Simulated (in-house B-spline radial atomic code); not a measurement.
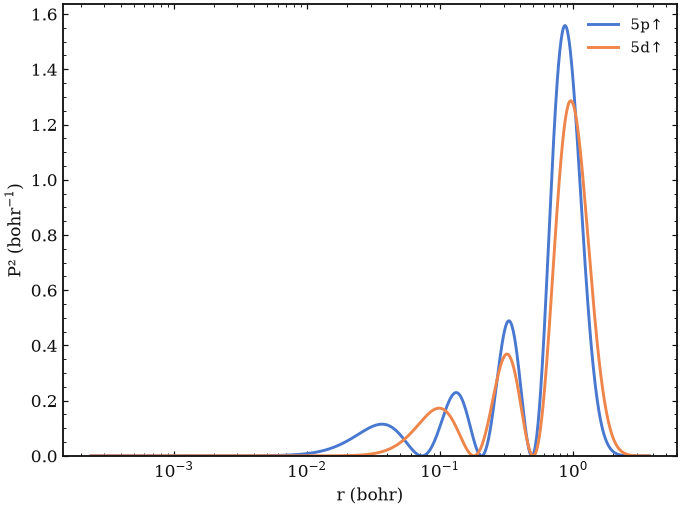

System: the polonium ion Po⁹⁺, configuration [Xe] 4f14 5d7 (high spin). Method: non-relativistic CAM-B3LYP, spin-polarised, spherical density, exact exchange averaged over the configuration, point nucleus, basis-set limit; computed with an in-house B-spline radial code.

```
Z = 84
electrons = 75.0
configuration = [Xe] 4f14 5d7
hamiltonian = nr
method = camb3lyp
spin_polarised = True
exact_exchange = averaged over the configuration
```

The run was one of a batch (task.json lists them), launched with:
```bash
python run_scf.py task.json out
```

The plot shows the radial probability densities P² of 5d up and 5p up.

### Read the plot.

5p up: outer maximum at 0.867 bohr, ⟨r⟩ = 0.932 bohr, 3 nodes, eigenvalue −234.6 eV; 5d up: outer maximum at 0.959 bohr, ⟨r⟩ = 1.06 bohr, 2 nodes, eigenvalue −166.9 eV.

The run behind this needed 0.9 s (wall time) on one thread (processor not recorded).
